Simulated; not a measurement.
# Layer-resolved density of states of Cs/Ta(100)

The density of states of Cs/Ta(100), projected onto the atoms of each layer (PBE, 5 × 5 k-points in the plane). Symbols along the top name the layers, the dashed line is the Fermi level. The brightest or darkest 1 % of values share one colour.

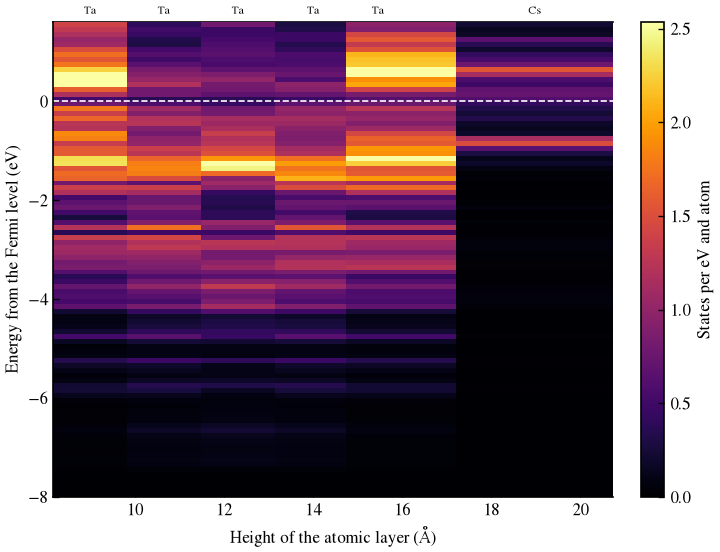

Within 1 eV of the Fermi level the Ta layer at 9.0 Å has the most states, 1.74 per eV and atom, and the Cs layer at 19.0 Å (one atom a cell, where full layers have four) the fewest, 0.63. There is one Cs atom to 43.8 Å² of surface. Cs sits on the upper face alone, on top of metal atoms; whether it would rather sit elsewhere isn't told here. The lower face is bare. Only some of the empty bands were computed, so the map stops below the last of them and may lack states near its top. Spin–orbit coupling is left out.

Cost of the run (relaxation of atoms and DOS, PBE, CsTa20, 21 atoms, k-mesh 5×5×1, cutoff 420 eV): 7.8 min of wall time on 4 threads of Arm Neoverse V1, shared host.
